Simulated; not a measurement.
# Ga4N: what a guessed cell relaxes into, part 3 of 3

The task: take a trial cell of Ga4N to zero force and stress.

DFT PBE, scalar-relativistic, plane waves, PAW. Earlier steps stand in the parts before.

## Step 5: Spin check on a coarse mesh

Input file input.yaml:

```yaml
crystal:
  lattice:
    - [3.7897659346, 0.0, 0.0]
    - [0.0, 3.7897659346, 0.0]
    - [0.0, 0.0, 5.9531732682]
  atoms:
    - { symbol: Ga, position: [0.5, 0.0, 0.2594011335] }
    - { symbol: Ga, position: [0.0, 0.5, 0.7405988665] }
    - { symbol: Ga, position: [0.5, 0.0, 0.7405988665] }
    - { symbol: Ga, position: [0.0, 0.5, 0.2594011335] }
    - { symbol: "N", position: [0.0, 0.0, 0.0], spin: 1.0 }
basis:
  ecutwfc: 420
kpoints:
  mp_grid: { grid: [4, 4, 4] }
hamiltonian:
  xc: pbe
scf:
  occupations: { method: gaussian, width: 0.1 }
  lower_state_search: "off"
output:
  forces: true
  stress: true
  eigenvalues: true
  populations: true
magnetization:
  spin_polarized: true
```

On the command line:

```bash
dft run input.yaml --threads 1 --pin off --max-ram 2048MiB --backend cpu --events-out ev --progress --plain --runs-dir out
```

The log of the run, cut to the lines that bear on the results:

```text
[...]
SCF converged after 18 iterations
Magnetization: 0.0000 μB (28.5000 up, 28.5000 down)
Absolute magnetization: 0.0000 μB (∫|ρ↑−ρ↓|, with the PAW one-centre terms)
Spin contamination: 0.0000 ħ² per cell (⟨S²⟩ above its minimum at these occupations)
[...]
        0.000000       0.994211       0.000000
        0.000000       0.000000      -2.829218
  P = ⅓ Tr σ = -0.2803 GPa (-2.803 kbar)
--- Band table (eV; the first three rows and the last of 36) ---
[...]
--- Löwdin populations: 5 sites ---
  site symbol       q [e]    m [muB]
     0     Ga     12.8266     0.0000
     1     Ga     12.8266     0.0000
     2     Ga     12.8266     0.0000
     3     Ga     12.8266     0.0000
     4      N      5.5874    -0.0000
  spilling = 0.001867 (of n_electrons = 57.000000)
```

Wall time 14 s (1 thread of Arm Neoverse V1, shared host); peak memory 0.37 GiB.

Per atom:

```csv
atom,Löwdin electrons
Ga1,12.83
Ga2,12.83
Ga3,12.83
Ga4,12.83
N5,5.59
```

The same cell is solved with trial moments on N. The largest site moment that stays is 0.00 μB and the cell's total 0.00 μB. The workflow keeps spin only above 0.25 μB on a site, so the next run goes without spin.

## Step 6: Full relaxation

The end of the coarse run is made exact in the group found at a tolerance of 0.06 Å and reduced to its primitive cell.

Input file input.yaml:

```yaml
crystal:
  lattice:
    - [3.7897659346, 0.0, 0.0]
    - [0.0, 3.7897659346, 0.0]
    - [0.0, 0.0, 5.9531732682]
  atoms:
    - { symbol: Ga, position: [0.5, 0.0, 0.2594011335] }
    - { symbol: Ga, position: [0.0, 0.5, 0.7405988665] }
    - { symbol: Ga, position: [0.5, 0.0, 0.7405988665] }
    - { symbol: Ga, position: [0.0, 0.5, 0.2594011335] }
    - { symbol: "N", position: [0.0, 0.0, 0.0] }
basis:
  ecutwfc: 420
kpoints:
  mp_grid: { grid: [10, 10, 6] }
hamiltonian:
  xc: pbe
scf:
  occupations: { method: gaussian, width: 0.1 }
output:
  forces: true
  stress: true
  eigenvalues: true
  write_density: true
  write_potential: true
  elf: true
  volumetric_format: npy
relax:
  adjacent_minimum: "off"
  f_tol: 0.01
  max_steps: 80
  cell: { stress_tol: 0.05 }
```

On the command line:

```bash
dft run input.yaml --threads 1 --pin off --max-ram 2048MiB --backend cpu --events-out ev --progress --plain --runs-dir out
```

The log of the run, cut to the lines that bear on the results:

```text
Warning: RAYON_NUM_THREADS=1 ignored (pool sized by the plan → 1); use --threads N
[...]
Pseudopotentials: kind: paw
Pseudopotential: Ga, paw, valence charge 13, recommended cutoff 420 eV (normal), Ga.paw
Pseudopotential: N, paw, valence charge 5, recommended cutoff 420 eV (normal), N.paw
Functional definition: PBE
[...]
Crystal: 5 atoms, lattice volume = 85.501 Å³
[...]
  cell:  # Å, volume = 84.7023 Å³
    - [3.783042694228099, 0.0, 0.0]
    - [0.0, 3.783042694228099, 0.0]
    - [0.0, 0.0, 5.918515084418572]
  atoms:
    - { symbol: Ga, position: [0.5, 7.940505007528061e-38, 0.2610918652584146] }
    - { symbol: Ga, position: [-9.925631259410076e-38, 0.5, 0.7389081347415855] }
    - { symbol: Ga, position: [0.5, 1.7866136266938135e-37, 0.7389081347415855] }
    - { symbol: Ga, position: [-3.97025250376403e-37, 0.5, 0.2610918652584146] }
    - { symbol: N, position: [3.0769456904171236e-36, -4.168765128952232e-37, 0.0] }
```

It took 65 s on 1 thread of Arm Neoverse V1, shared host; peak memory 0.47 GiB.

Step by step:

| step | energy from step 1 (eV/cell) | largest force component (eV/Å) | pressure (GPa) | volume (Å³) |
| --- | --- | --- | --- | --- |
| 1 | 0.0000 | 0.0473 | -0.41 | 85.50 |
| 2 | -0.0029 | 0.0266 | -0.04 | 84.66 |
| 3 | -0.0031 | 0.0019 | -0.01 | 84.70 |
| 4 | -0.0024 | 0.0018 | -0.01 | 84.70 |

Step 1 is the start. Step 4 repeats the geometry before it on a plane-wave basis chosen anew for that cell, so its energy need not be comparable with the rows above.

|  | before | after | change |
| --- | --- | --- | --- |
| a (Å) | 3.790 | 3.783 | -0.2 % |
| b (Å) | 3.790 | 3.783 | -0.2 % |
| c (Å) | 5.953 | 5.919 | -0.6 % |
| volume (Å³/atom) | 17.10 | 16.94 | -0.9 % |
| shortest distance (Å) | 2.444 | 2.442 | -0.1 % |
| space group (0.01 Å) | P4/mmm | P4/mmm | same |

Forces and stress were held to the start's 16 operations: a distortion of lower symmetry was not tested.

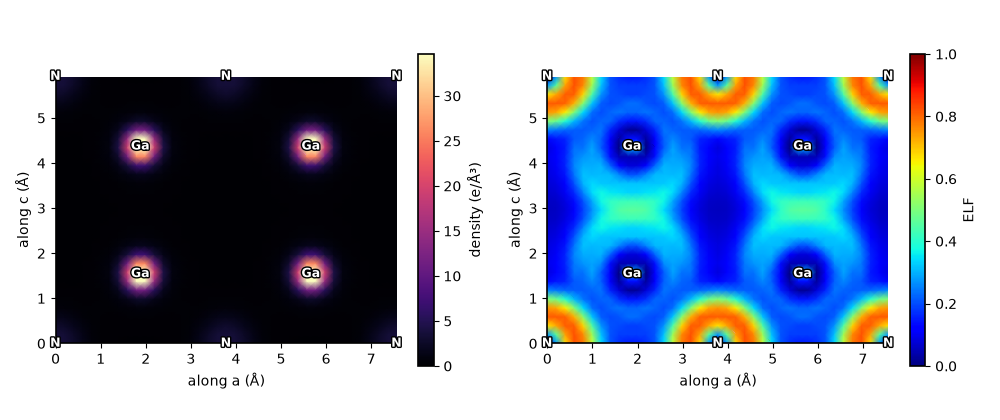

Density (left) and ELF (right) in a lattice plane of the grid's cell (edges 3.78 and 5.92 Å, at 0.000 of the third edge), which holds Ga and N. Only atoms in the plane are labelled; the density scale stops at 34.66 e/Å³. Both are smooth fields of the valence electrons: close to the nuclei they are not physical.

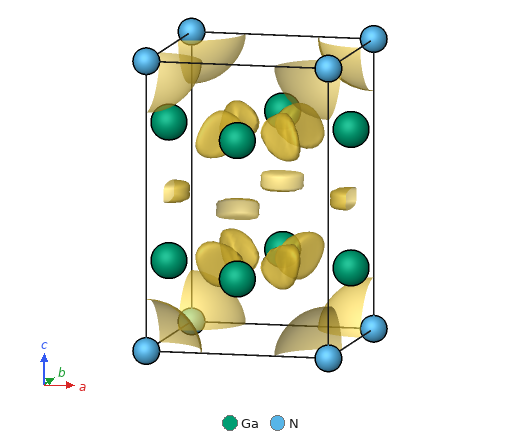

Surface of ELF = 0.42, drawn in one cell.

Maxima of ELF outside the ion cores: 0.82 in the shell around N, 0.6 Å from N; 0.48 on the Ga–Ga line, 1.4 Å from Ga.

## Step 7: Outcome

This closing draws on all 3 parts. Changes of volume or cell count from the first structure of part 1.

| quantity | value |
| --- | --- |
| symmetry at the end (tolerance 0.05 Å) | space group P4/mmm (No. 123) |
| conventional cell | a = 3.783 Å, b = 3.783 Å, c = 5.919 Å, α = 90.00°, β = 90.00°, γ = 90.00° |
| volume | 16.94 Å³/atom |
| energy over the elements (uncorrected; H, N, O, F and Cl as molecules) | +0.45 eV/atom |
| gap on the mesh | none (metal) |

The space group P4/mmm (No. 123) is kept, and the volume per atom grows by 22.4 % from the first guess. With a positive formation energy it can't be a ground state. No finished test with a distortion of lower symmetry is shown, so the end may be a saddle point. A spin-polarised run here lost its starting moments, which speaks against magnetism, though one start doesn't rule it out. Other magnetic orders were not searched.
